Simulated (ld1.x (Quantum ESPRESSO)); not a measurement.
N (Z = 7), PAW, made with ld1.x (Quantum ESPRESSO) 7.5 (PBEsol, non-relativistic). Core [He], reference 2s2 2p2.75 (charge +0.25). Waves: 2s (bound): rcut 1.00, rcutus 1.25 bohr; 2s channel at 0.95 Ry: rcut 1.00, rcutus 1.25 bohr; 2p (bound): rcut 2.00, rcutus 2.70 bohr; 2p channel at -0.4 Ry: rcut 2.00, rcutus 2.70 bohr; 3d channel at -0.1 Ry: rcut 2.10, rcutus 2.20 bohr; 3d channel at 1.15 Ry: rcut 2.10, rcutus 2.20 bohr. Local part: all-electron potential smoothed inside 2.46 bohr (lloc = -2). Core correction: Bessel-smoothed model core, default radius (core density twice the valence density). Augmentation charge: PSQ, inside the norm-conserving radii.

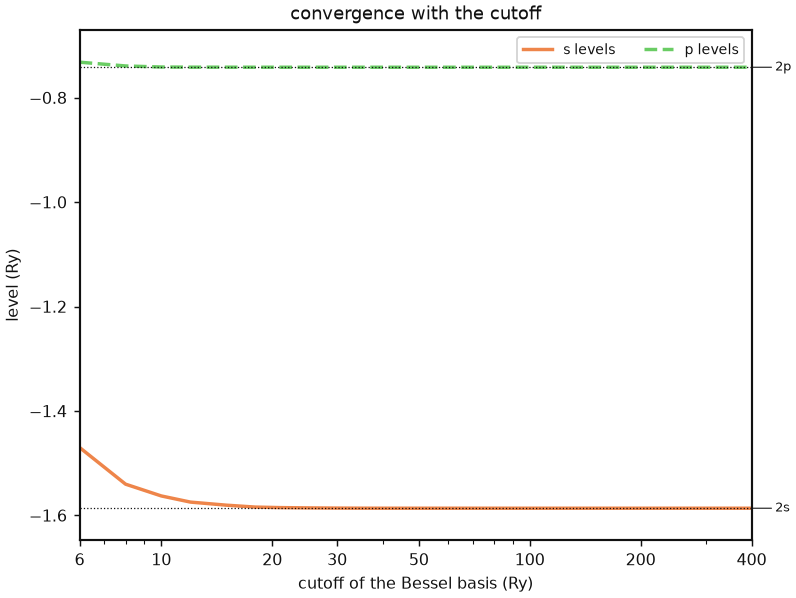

The pseudo-atom Hamiltonian at the reference potential is diagonalised in spherical Bessel functions (20 bohr box) up to the cutoff. Curves: the lowest levels of each channel that holds a bound state. Dotted lines: the all-electron valence levels.

Does every curve settle on an all-electron level?

Answer. No ghost state below the valence levels in the s, p, d, f channels. The curves of the valence states settle on the dotted lines.

Read the all-electron valence levels.

Answer. 2s: -1.59 Ry; 2p: -0.74 Ry.

Which level is furthest from its value at the highest cutoff when the cutoff is lowest, 6 Ry?

Answer. 2s, by 0.12 Ry, against 0.01 Ry for 2p.

The run behind this took 5.3 s of wall time on one thread (processor not recorded).
